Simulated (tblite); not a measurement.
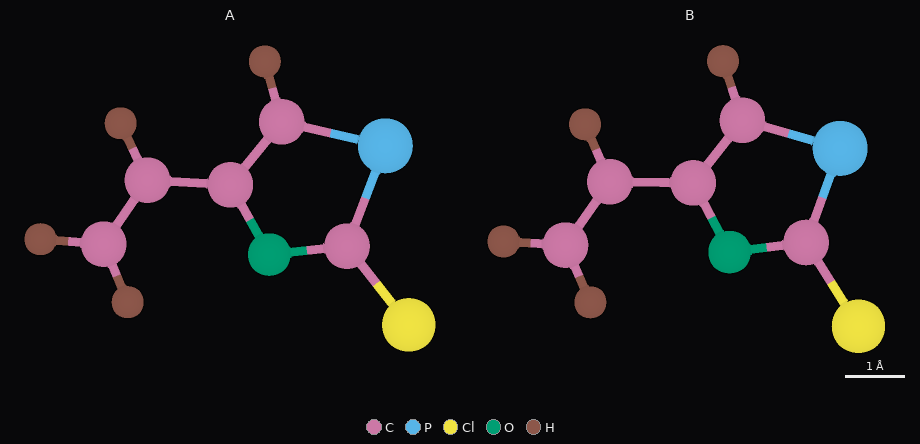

Two geometries of C5H4ClOP, drawn at one scale. One is the start of a relaxation, the other its converged end. Style: ball-and-stick. Shown face on.

These are results of tblite, GFN2-xTB geometry optimisation, gas phase, not measurements. 

Question: Which geometry has the lower energy?

Answer: Structure B is the relaxed one. Over 29 geometry steps the energy falls by 49.0 kJ/mol. The Cl atom moves most after the best rigid fit: 0.18 Å. Largest moves by element: Cl 0.18 Å, P 0.10 Å, H 0.08 Å, C 0.07 Å, O 0.04 Å. Near-neighbour distances that change, for instance: C–P 1.847 → 1.721 Å, C–P 1.844 → 1.761 Å, C–O 1.378 → 1.349 Å, C–C 1.398 → 1.369 Å. Among the angles between lasting bonds that change: P–C–Cl 120.8° → 128.0°, Cl–C–O 122.3° → 115.2°, P–C–H 118.8° → 124.4°.
